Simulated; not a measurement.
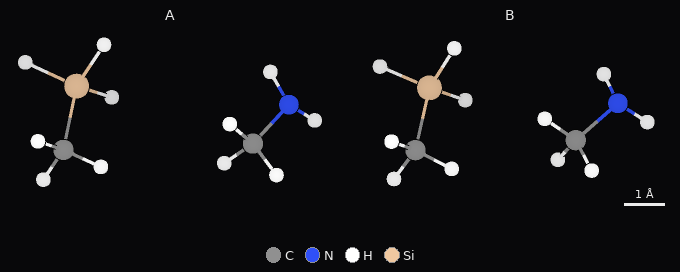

Two geometries of C₂H₁₁NSi, drawn at one scale. One is the start of a relaxation, the other its converged end. A ball-and-stick model, seen at a tilt.

These are results of RKS revPBE/6-31G, not measurements. (no spin polarisation; force threshold 0.02 eV/Å; at most 40 steps)

Which one is relaxed?

Structure A is the relaxed one. The run prepares the start of a later molecular dynamics calculation, from a guessed geometry. An H atom moves most after the best rigid fit: 0.78 Å. By element the largest moves are H 0.78 Å, C 0.47 Å, Si 0.34 Å, N 0.31 Å. Among the contacts that change: H–Si 1.464 → 1.518 Å, C–Si 1.895 → 1.932 Å, C–N 1.453 → 1.471 Å, C–H 1.100 → 1.118 Å. Bond angles that change, for instance: C–N–H 110.1° → 114.2°, H–N–H 107.6° → 111.3°. Over 12 geometry steps the energy falls by 19.2 kJ/mol. Largest force component: 0.87 eV/Å at the start, 0.011 eV/Å at the end. The forces were under the threshold at step 5 (counted from 0), but the run went on from there. The run took 34 s on 1 thread of Arm Neoverse V1, with other jobs on the host, peak memory 0.13 GiB.

Limits of the set-up: the start holds two separate molecules, 2.7 Å apart at their closest, whose relative position is a soft coordinate and is computed without a dispersion correction; the basis has no polarisation functions, which atoms past neon need.
